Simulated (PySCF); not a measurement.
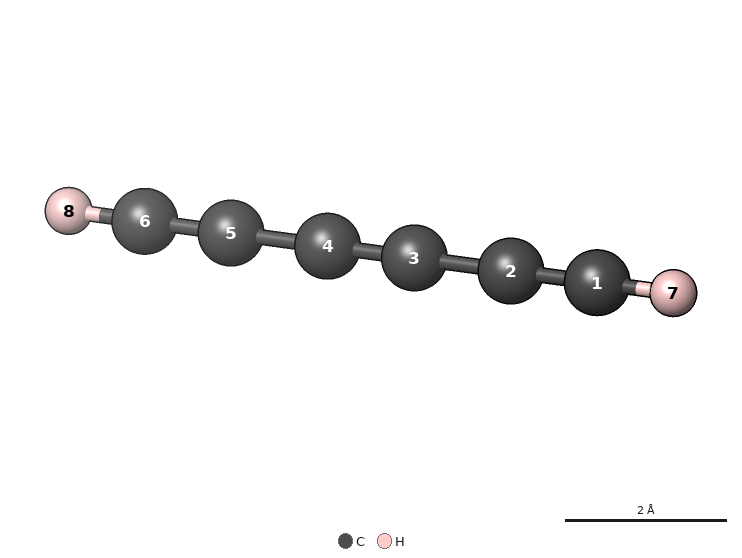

Numbered structure. The computed structure is the end point of a PBE0-D3(BJ)/def2-SVP optimisation. No frequency run is at hand to confirm it as a minimum.

Which atoms are bonded, and how long are the bonds?

```csv
bond,length (Å),order
C1–C2,1.218,triple
C1–H7,1.075,single
C2–C3,1.364,single
C3–C4,1.226,triple
C4–C5,1.364,single
C5–C6,1.218,triple
C6–H8,1.075,single
```

Cost: the PBE0-D3(BJ)/def2-SVP geometry optimisation behind this (8 atoms in its input) needed 8.7 s of wall time on one thread (processor not recorded).
